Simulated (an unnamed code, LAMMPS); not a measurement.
## Structural relaxation of InP with crystalline order left by the classical run (60 atoms)

Aim: bring InP with crystalline order left by the classical run (60 atoms) to a nearby minimum of the energy and see what moves.

Method: Kohn-Sham DFT, PBE, PAW (set soft_2), plane waves, in the unnamed code.

### Step 1. The starting structure

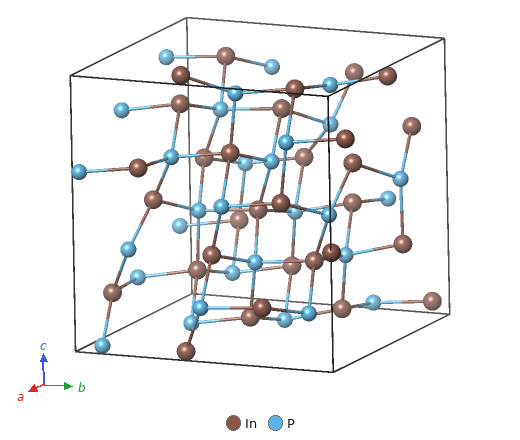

The starting structure, seen slightly off an axis (indium brown, phosphorus blue). Bonds to atoms that aren't drawn are left out. Some periodic images of atoms are drawn too.

The cell holds 60 atoms: 30 In and 30 P. Its edges and angles: a = 11.677 Å, b = 11.677 Å, c = 11.677 Å, α = 90.0°, β = 90.0°, γ = 90.0°. 60 atoms (30 In, 30 P) placed at random at 4.56 g/cm³, melted at 2500 K for 10 ps at fixed volume with the Vashishta potential (Branicio, Rino, Gan and Tsuzuki, J. Phys.: Condens. Matter 21, 095002 (2009)). Quenched from 2500 K to 300 K at 50 K/ps and fixed volume, annealed at 900 K for 50 ps, held 5 ps, then minimised at fixed cell.

Before any run, some limits are plain. The quench rate of 50 K/ps is orders of magnitude faster than experiment, which tends to freeze in extra defects. The network of bonds at the start is that of the classical potential that made the cell. Sampling is at Γ alone, for a cell whose shortest periodic width is 12 Å.

### Step 2. The classical run that made the cell

A classical potential supplies the starting structure, since it reaches far longer times than DFT.

This step: classical MD, Vashishta potential (Branicio, Rino, Gan and Tsuzuki, J. Phys.: Condens. Matter 21, 095002 (2009)) (LAMMPS 22 Jul 2025 - Update 4).

Input file in.lmp:

```
# melt-quench of In30P30
units metal
atom_style atomic
boundary p p p
region box block 0 11.6766 0 11.6766 0 11.6766
create_box 2 box
mass 1 114.8180   # In
mass 2 30.9738   # P
create_atoms 1 random 30 142658 NULL overlap 2.15 maxtry 2000
create_atoms 2 random 30 142665 NULL overlap 2.15 maxtry 2000
pair_style vashishta/table 100000 0.2
pair_coeff * * InP.vashishta In P
neigh_modify delay 0 every 1 check yes
thermo_style custom step time temp pe press density
thermo_modify norm yes
timestep 0.001
thermo 100
min_style cg
minimize 1e-4 1e-4 200 2000
reset_timestep 0
velocity all create 2500 142659 mom yes dist gaussian
fix lim all nve/limit 0.05
fix lan all langevin 2500 2500 0.1 142660 zero yes
thermo 500
run 1000 post no
unfix lim
unfix lan
thermo 1666
fix md all nvt temp 2500 2500 0.1
run 10000 post no
unfix md
thermo 4400
fix md all nvt temp 2500 300 0.1
run 44000 post no
# [... 13 lines left out ...]
thermo 2500
fix md all nvt temp 300 300 0.1
run 5000 post no
unfix md
thermo 100
min_style cg
minimize 0 1e-3 2000 20000
write_dump all custom glass.dump id type xs ys zs modify sort id
```

Started as:

```sh
lmp -in in.lmp -log none -nocite
```

Numbers of over 12 decimals in the logs are rounded to 6 here.

Log:

```text
LAMMPS (22 Jul 2025 - Update 4)
Created orthogonal box = (0 0 0) to (11.6766 11.6766 11.6766)
Created 30 atoms
Created 30 atoms
   Step          Time           Temp          PotEng         Press         Density
         0   0              0              0.30260831     200501.69      4.5619887
        89   0.089          0             -3.1907845     -6016.7431      4.5619887
Minimization stats:
  Stopping criterion = energy tolerance
  Energy initial, next-to-last, final =
     0.302608311189664  -3.19047642341893  -3.19078450285663
  Force two-norm initial, final = 74.152715 0.47697763
  Iterations, force evaluations = 89 120
   Step          Time           Temp          PotEng         Press         Density
         0   0              2500          -3.1907845      6774.9063      4.5619887
       500   0.5            3063.5984     -2.8409062      61153.512      4.5619887
      1000   1              2313.6113     -2.8913783      23984.956      4.5619887
   Step          Time           Temp          PotEng         Press         Density
      1000   1              2313.6113     -2.8913783      23984.956      4.5619887
[... 8 lines left out ...]
   Step          Time           Temp          PotEng         Press         Density
[... 12 lines left out ...]
   Step          Time           Temp          PotEng         Press         Density
[... 3 lines left out ...]
   Step          Time           Temp          PotEng         Press         Density
[... 8 lines left out ...]
   Step          Time           Temp          PotEng         Press         Density
[... 3 lines left out ...]
   Step          Time           Temp          PotEng         Press         Density
[... 1 line left out ...]
    122500   122.5          284.38831     -3.2730813     -9677.2362      4.5619887
    125000   125            272.71832     -3.2677559     -9425.2703      4.5619887
   Step          Time           Temp          PotEng         Press         Density
    125000   125            272.71832     -3.2677559     -9425.2703      4.5619887
    125037   125.037        272.71832     -3.3090301     -13466.933      4.5619887
Minimization stats:
  Stopping criterion = force tolerance
  Energy initial, next-to-last, final =
     -3.26775587819433   -3.3090300633986  -3.30903006488524
  Force two-norm initial, final = 5.5181117 0.00082148548
  Iterations, force evaluations = 37 74
```

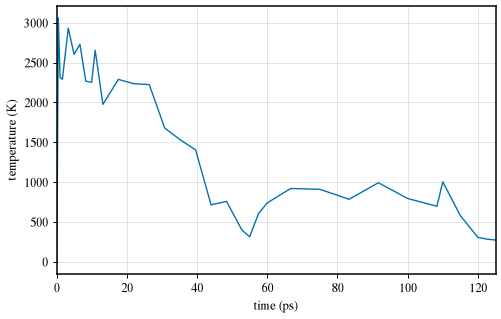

Temperature, plotted against time.

### Step 3. Single point at the start

A single point comes first, to see the forces before anything moves.

Input file input.yaml:

```yaml
crystal:
  lattice:
    - [11.6766, 0.0, 0.0]
    - [0.0, 11.6766, 0.0]
    - [0.0, 0.0, 11.6766]
  atoms:
    - { symbol: In, position: [0.18153, 0.94963, 0.71564] }
    - { symbol: In, position: [0.5674, 0.48443, 0.07001] }
    - { symbol: In, position: [0.5989, 0.75147, 0.30095] }
    - { symbol: In, position: [0.84914, 0.7402, 0.56147] }
    - { symbol: In, position: [0.97359, 0.9902, 0.42754] }
    - { symbol: In, position: [0.58132, 0.23368, 0.82758] }
    - { symbol: In, position: [0.09762, 0.49019, 0.5516] }
    - { symbol: In, position: [0.09432, 0.23175, 0.30369] }
    - { symbol: In, position: [0.71636, 0.48612, 0.6967] }
    - { symbol: In, position: [0.32636, 0.73157, 0.06838] }
    - { symbol: In, position: [0.36402, 0.52872, 0.7868] }
    - { symbol: In, position: [0.45517, 0.98444, 0.95776] }
    - { symbol: In, position: [0.9637, 0.24016, 0.67604] }
    - { symbol: In, position: [0.34608, 0.98168, 0.3261] }
    - { symbol: In, position: [0.46122, 0.47438, 0.43626] }
    - { symbol: In, position: [0.69758, 0.73366, 0.94385] }
    - { symbol: In, position: [0.5219, 0.87321, 0.64864] }
    - { symbol: In, position: [0.80953, 0.44965, 0.34364] }
    - { symbol: In, position: [0.73838, 0.0287, 0.16115] }
    - { symbol: In, position: [0.22422, 0.25146, 0.92626] }
    - { symbol: In, position: [0.45679, 0.23155, 0.19881] }
    - { symbol: In, position: [0.19909, 0.48168, 0.17909] }
    - { symbol: In, position: [0.87653, 0.37317, 0.00327] }
    - { symbol: In, position: [0.32428, 0.20522, 0.57525] }
    - { symbol: In, position: [0.03207, 0.66192, 0.85713] }
    - { symbol: In, position: [0.82846, 0.98612, 0.80882] }
    - { symbol: In, position: [0.08891, 0.97439, 0.06395] }
    - { symbol: In, position: [0.94992, 0.70522, 0.20088] }
    - { symbol: In, position: [0.22147, 0.73172, 0.43085] }
    - { symbol: In, position: [0.66805, 0.16191, 0.49308] }
    - { symbol: P, position: [0.00718, 0.77252, 0.40344] }
    - { symbol: P, position: [0.13711, 0.02081, 0.27563] }
    - { symbol: P, position: [0.60936, 0.27377, 0.04178] }
    - { symbol: P, position: [0.87529, 0.5212, 0.53815] }
    - { symbol: P, position: [0.37737, 0.77231, 0.27703] }
    - { symbol: P, position: [0.85482, 0.76776, 0.7852] }
    - { symbol: P, position: [0.75556, 0.79769, 0.14695] }
    - { symbol: P, position: [0.6152, 0.52886, 0.2825] }
    - { symbol: P, position: [0.60668, 0.0176, 0.79327] }
    - { symbol: P, position: [0.82629, 0.1334, 0.34365] }
    - { symbol: P, position: [0.35792, 0.52221, 0.01938] }
    - { symbol: P, position: [0.50579, 0.02218, 0.16726] }
    - { symbol: P, position: [0.03599, 0.34398, 0.85496] }
    - { symbol: P, position: [0.12171, 0.27251, 0.51799] }
    - { symbol: P, position: [0.24268, 0.02885, 0.90996] }
    - { symbol: P, position: [0.10433, 0.75185, 0.04551] }
    - { symbol: P, position: [0.47966, 0.25184, 0.42083] }
    - { symbol: P, position: [0.98702, 0.02117, 0.64988] }
    - { symbol: P, position: [0.6702, 0.844, 0.48917] }
    - { symbol: P, position: [0.24815, 0.27231, 0.14778] }
    - { symbol: P, position: [0.48339, 0.77379, 0.9158] }
    - { symbol: P, position: [0.7319, 0.51757, 0.9185] }
    - { symbol: P, position: [0.18151, 0.63342, 0.69889] }
    - { symbol: P, position: [0.89485, 0.05685, 0.00383] }
    - { symbol: P, position: [0.37821, 0.2977, 0.7696] }
    - { symbol: P, position: [0.24953, 0.52079, 0.38807] }
    - { symbol: P, position: [0.96541, 0.47365, 0.18684] }
    - { symbol: P, position: [0.33833, 0.97366, 0.55976] }
    - { symbol: P, position: [0.73998, 0.26777, 0.67033] }
    - { symbol: P, position: [0.52134, 0.55684, 0.63032] }
kpoints:
  mp_grid: { grid: [1, 1, 1] }
hamiltonian:
  xc: pbe
scf:
  occupations: { method: gaussian, width: 0.025 }
output:
  forces: true
  stress: true
  populations: true
  dos:
    method: { smearing: { sigma: 0.15 } }
    de: 0.1
    projected: { site_lists: { In: [In], P: [P] } }
  eigenvalues: true
```

Started as:

```sh
dft run input.yaml --threads 4 --pin off --max-ram 8192MiB --backend cpu --events-out ev --progress --plain --runs-dir out
```

Log:

```text
Engine: dft, aarch64-unknown-linux-gnu
Pseudopotentials: kind: paw
Pseudopotential: In, paw, valence charge 13, recommended cutoff 420 eV (normal), In.paw
Pseudopotential: P, paw, valence charge 5, recommended cutoff 420 eV (normal), P.paw
Functional definition: PBE
  parameter kappa = 0.804
  parameter beta = 0.066725
  exchange = pbe_x(kappa = kappa, mu = beta*pi^2/3)
  correlation = pbe_c(beta = beta)
Crystal: 60 atoms, lattice volume = 1592.023 Å³
Basis set: ecut = 420 eV, 31103 PW (Γ), exchange–correlation on 160×160×160 points (8 copies of the dense FFT grid, shifted against one another)
Bands: 330, of which v1, the nominal top of the filled ones, is band 270 counted from 1 (269 counted from 0)
Symmetry: 1 space group operations
Space group: P1 (ITA 1), of the structure as read, at distance tolerance 1.2e-4 Å
k-points: 1
Non-local potential: In, projectors of the file, l = 0: 2, l = 1: 2, l = 2: 2, l = 3: 2
Non-local potential: P, projectors of the file, l = 0: 2, l = 1: 2, l = 2: 2
PAW form: soft (Blöchl's): semilocal exchange-correlation on the pseudo side does not see the compensation charge
PAW one-centre angular grid: In, 590 points (default); XC on 64 Gauss nodes
PAW one-centre angular grid: P, 110 points (default); XC on 64 Gauss nodes
Initial density: superposition of atomic densities (neutral atoms: chi_scale 0, normalization atom), corrected by the library's trained network
Initial wavefunctions: pseudopotential atomic-orbital guess
Functional: x = pbe(κ = 0.804, μ = 0.219515), c = pbe(β = 0.066725)
SCF iter   1: F=—  HF=-190601.139285 eV  |F-HF|=—  |Δ(HF+E_count)|=         —  Δρ=2.73e-3  dr2=2.36e-1  ethr=1.77e-3  ⟨swp⟩=7.0  Hψ=1296  notcnv=0  defer=44
preconditioner: auto → LDOS  [insulator: Δε(μ)=0.053 eV  Ē_g=12.725 eV  σ=0.025 eV  W_gap=0.86  n_scr=304 (ndim 8)  ℏωp=21.6 eV  f_vac=0.011  D(μ)=34.75/eV (n_scr^D=202)  ε∞_Penn≈3.9  β→1.0]
SCF iter   2: F=—  HF=-190601.125017 eV  |F-HF|=—  |Δ(HF+E_count)|=   1.43e-2  Δρ=1.39e-3  dr2=6.80e-2  ethr=4.36e-5  ⟨swp⟩=4.0  Hψ=787  notcnv=0  defer=55
SCF iter   3: F=—  HF=-190601.113984 eV  |F-HF|=—  |Δ(HF+E_count)|=   1.10e-2  Δρ=8.00e-4  dr2=3.07e-2  ethr=1.26e-5  ⟨swp⟩=2.0  Hψ=550  notcnv=0  defer=55
SCF iter   4: F=—  HF=-190601.111165 eV  |F-HF|=—  |Δ(HF+E_count)|=   2.82e-3  Δρ=4.39e-4  dr2=8.84e-3  ethr=5.69e-6  ⟨swp⟩=3.0  Hψ=556  notcnv=0  defer=55
SCF iter   5: F=—  HF=-190601.110418 eV  |F-HF|=—  |Δ(HF+E_count)|=   7.47e-4  Δρ=2.68e-4  dr2=3.79e-3  ethr=1.64e-6  ⟨swp⟩=2.0  Hψ=292  notcnv=0  defer=55
SCF iter   6: F=—  HF=-190601.110096 eV  |F-HF|=—  |Δ(HF+E_count)|=   3.21e-4  Δρ=1.68e-4  dr2=1.45e-3  ethr=7.01e-7  ⟨swp⟩=2.0  Hψ=319  notcnv=0  defer=55
SCF iter   7: F=—  HF=-190601.109909 eV  |F-HF|=—  |Δ(HF+E_count)|=   1.87e-4  Δρ=8.88e-5  dr2=4.32e-4  ethr=2.68e-7  ⟨swp⟩=2.0  Hψ=339  notcnv=0  defer=55
SCF iter   8: F=—  HF=-190601.109865 eV  |F-HF|=—  |Δ(HF+E_count)|=   4.44e-5  Δρ=5.11e-5  dr2=1.59e-4  ethr=8.01e-8  ⟨swp⟩=2.0  Hψ=342  notcnv=0  defer=55
SCF iter   9: F=—  HF=-190601.109849 eV  |F-HF|=—  |Δ(HF+E_count)|=   1.64e-5  Δρ=3.38e-5  dr2=7.48e-5  ethr=2.95e-8  ⟨swp⟩=2.0  Hψ=316  notcnv=0  defer=55
SCF iter  10: F=—  HF=-190601.109758 eV  |F-HF|=—  |Δ(HF+E_count)|=   9.04e-5  Δρ=2.06e-5  dr2=2.55e-5  ethr=1.39e-8  ⟨swp⟩=2.0  Hψ=331  notcnv=0  defer=55
SCF iter  11: F=—  HF=-190601.109756 eV  |F-HF|=—  |Δ(HF+E_count)|=   2.49e-6  Δρ=1.13e-5  dr2=6.67e-6  ethr=4.72e-9  ⟨swp⟩=2.0  Hψ=339  notcnv=0  defer=55
SCF iter  12: F=—  HF=-190601.109755 eV  |F-HF|=—  |Δ(HF+E_count)|=   3.51e-7  Δρ=6.78e-6  dr2=2.60e-6  ethr=1.24e-9  ⟨swp⟩=2.0  Hψ=351  notcnv=0  defer=55
SCF iter  13: F=—  HF=-190601.109755 eV  |F-HF|=—  |Δ(HF+E_count)|=   2.38e-7  Δρ=3.87e-6  dr2=9.09e-7  ethr=4.82e-10  ⟨swp⟩=2.0  Hψ=339  notcnv=0  defer=55
SCF iter  14: F=—  HF=-190601.109755 eV  |F-HF|=—  |Δ(HF+E_count)|=   9.16e-8  Δρ=2.39e-6  dr2=3.01e-7  ethr=1.68e-10  ⟨swp⟩=2.0  Hψ=340  notcnv=0  defer=55
SCF iter  15: F=-190601.109755 eV  HF=-190601.109755 eV  |F-HF|=7.81e-8  |Δ(HF+E_count)|=   3.04e-8  Δρ=1.38e-6  dr2=9.84e-8  ethr=1.85e-11  ⟨swp⟩=14.0  Hψ=1804  notcnv=0
SCF 1 converged in 15 iterations: F = -190601.109755 eV  dr2 = 9.84e-8
  greatest PAW one-centre occupation: 0.983 electrons in one spin orbital (limit 2), on the In atom at site 22 (counted from 0), in its partial waves of l = 2
SCF converged after 15 iterations
Free energy (F): -190601.109755 eV
Harris-Foulkes:  -190601.109755 eV  (|F-HF|=7.81e-8)
Internal energy: -190601.083762 eV  (E = F + TS)
E sigma→0 (E₀):  -190601.096759 eV
Entropy (-TS):   -0.025993 eV (-0.433 meV/atom)
Fermi energy:    6.713267 eV
--- Per-component energies (eV) ---
  E_band       = -1849.321526
  E_kinetic    = 9338.155030
  E_local      = -43140.126718  (includes V_loc(G=0)·N_el)
  E_nonlocal   = 12041.673391
  E_hartree    = 17003.692678
  E_xc         = -8269.528834
  E_vxc        = -4756.393082  (∫ρ·V_xc dr)
  E_paw        = -141737.224045  (= ΣΔE_a)
  E_vpaw       = -9340.014890  (= ΣTr[D̂ρ^β])
  E_aug_tail   = 0.000864  (compensation charges beyond the density's cutoff)
  E_ewald      = -35837.726127
  E_smearing   = -0.025993  (= −TS)
  E_closure    = 0.000000  (closes the sum)
  Σ components = -190601.109755   (vs F -190601.109755, Δ=0.00e0)
--- Forces (eV/Å), atoms counted from 1 ---
  atom   1  In     0.14832800    -0.03925837    -0.22086102
  atom   2  In    -0.10105229    -0.08827962    -0.08425916
  atom   3  In     0.27049346    -0.03326776     0.24495249
  atom   4  In    -0.31541140    -0.11455897     0.04406730
  atom   5  In    -0.22712104    -0.11896744     0.09466787
  atom   6  In    -0.17754041     0.03987681    -0.04868392
  atom   7  In    -0.09444800    -0.11886095     0.22758085
  atom   8  In    -0.41753167     0.20771541     0.01726790
  atom   9  In    -0.22673396    -0.07423864    -0.06465925
  atom  10  In    -0.02505142    -0.02034314    -0.00389218
  atom  11  In    -0.17382098    -0.08285668    -0.09796491
  atom  12  In     0.08429057    -0.08747274     0.10204614
  atom  13  In    -0.04440643    -0.11414440     0.31483100
  atom  14  In    -0.00449250     0.03601986     0.27464392
[...]
atom  59  P      0.29576004    -0.18180686     0.16908916
  atom  60  P     -0.15888103     0.68104056     0.15801265
  max |Σ_I F_I| component: 3.26e-5 eV/Å
--- Stress (GPa, compression-positive) ---
       -0.684896       1.492625       0.404053
        1.492625       2.738406      -1.492331
        0.404053      -1.492331      -0.684696
  P = ⅓ Tr σ = 0.4563 GPa (4.563 kbar)
--- Band table (eV) ---
  k-point 0: bands = ["-8.1588", "-8.1587", "-8.1339", "-8.1334", [... 314 levels ...], "10.4317", "10.6637", "10.6871", "10.7387", "10.8146", "10.8599", "10.9043", "10.9770", "10.9937", "11.0665", "11.1305", "11.1863"]
--- Löwdin populations: 60 sites ---
  site symbol       q [e]
     0     In     12.6447
     1     In     12.7068
     2     In     12.7027
[...]
59      P      5.2581
  spilling = 0.002676 (of n_electrons = 540.000000)
```

It took 24 s on 4 threads of Arm Neoverse V2, shared host; peak memory 1.8 GiB.

The column dr2 measures how far the density is from self-consistency, as an energy; F and HF (Harris–Foulkes) agree once it is small.

Read from the output:

```yaml
free_energy: -190601.1098 eV
free_energy_per_atom: -3176.6852 eV/atom
scf_cycles: 15
pressure: 0.4563 GPa
r_m_s_force_component: 0.229 eV/Å
longest_force: 1.077 eV/Å
fermi_energy: 6.713 eV
levels_partly_filled_by_over_2_per_cent: 3
spilling_of_the_projection: 0.002676
```

The r.m.s. force component of 0.23 eV/Å and the pressure of 0.46 GPa set the starting point.

Neighbours are counted within 3.12 Å (In-P).

Length of the force by element and coordination:

```
element  coordination  atoms  mean length of the force (eV/Å)  spread   least   most
     In           all     30                            0.283   0.106  0.0325  0.467
     In             3      8                            0.345  0.0738   0.269  0.467
     In             4     22                            0.261   0.107  0.0325  0.442
      P           all     30                            0.412   0.231   0.096   1.08
      P             3      8                            0.629   0.296   0.353   1.08
      P             4     22                            0.333   0.133   0.096  0.607
```

(Part 1 of 3 ends here.)

[Logs are printed without paths, hosts, clocks, repeated set-up lines and the standing remarks that a program may print on its own settings, such as how far it seeks lower states.]

[Hosts, paths, dates, database ids (printed as entryN), source tags and the programs' standing remarks are cut or masked in the printed files.]
